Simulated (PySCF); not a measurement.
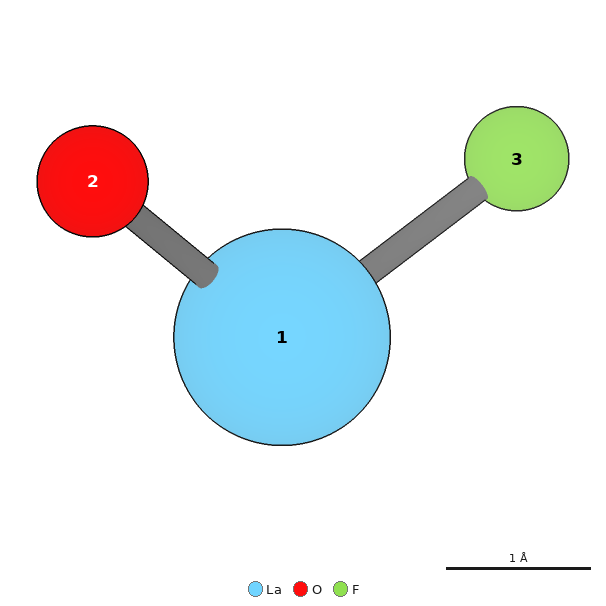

The view is orthographic, and the bar gives the scale. Charge 0, singlet. The geometry was computed by an optimisation with PBE0/def2-TZVP with core potentials.

Reconstruct the coordinates (Å) as seen: x to the right, y up, z towards the viewer, origin at the mean of the atomic positions.

```xyz
3
LaOF
La  -0.10  -0.78  -0.06
O   -1.42   0.31   0.83
F    1.53   0.47  -0.77
```

The search tried a few shapes and spins; others may lie lower.

Run time: the run behind this (3 atoms in its input) took 82 s of wall time on 2 threads of Arm Neoverse N1. The host was shared, so the time is rough.
